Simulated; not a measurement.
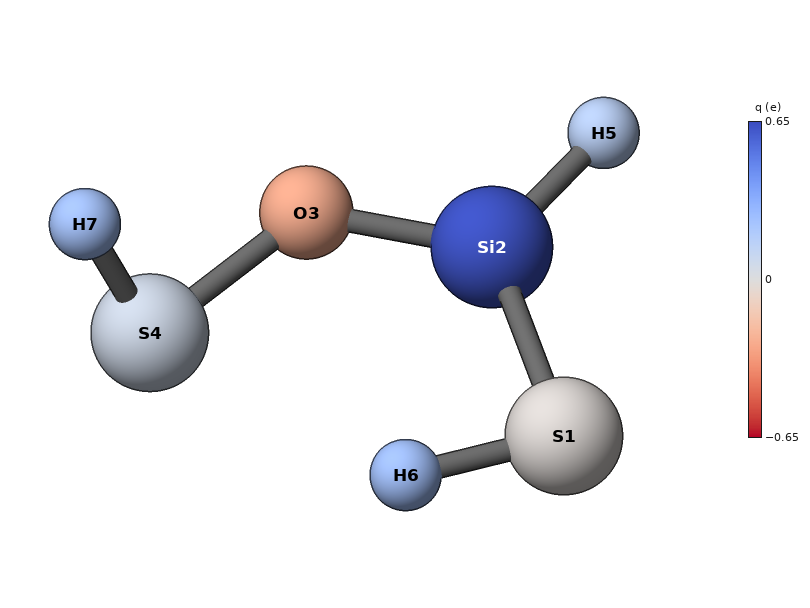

Atoms are coloured by their Mulliken charges. State: charge +1, singlet. Computed geometry: PBE0-D4/def2-TZVP optimisation. No frequency run is at hand to confirm it as a minimum. Method: RKS PBE0-D4/def2-TZVP.

**Which atom carries the highest charge (most positive or least negative)?**

Si2 (0.62 e).

**And the lowest?**

O3 (−0.25 e).

List the Mulliken charges.

| atom | value (e) |
| --- | --- |
| S1 | −0.02 |
| Si2 | 0.62 |
| O3 | −0.25 |
| S4 | 0.06 |
| H5 | 0.14 |
| H6 | 0.23 |
| H7 | 0.22 |

Mulliken values depend strongly on the basis set and can even reverse the polarity of a bond.

The PBE0-D4/def2-TZVP relaxation behind this (7 atoms in its input) took 1.7 min (wall time) on 2 threads of Arm Neoverse V1. The host was shared with other jobs. The program was a development build.
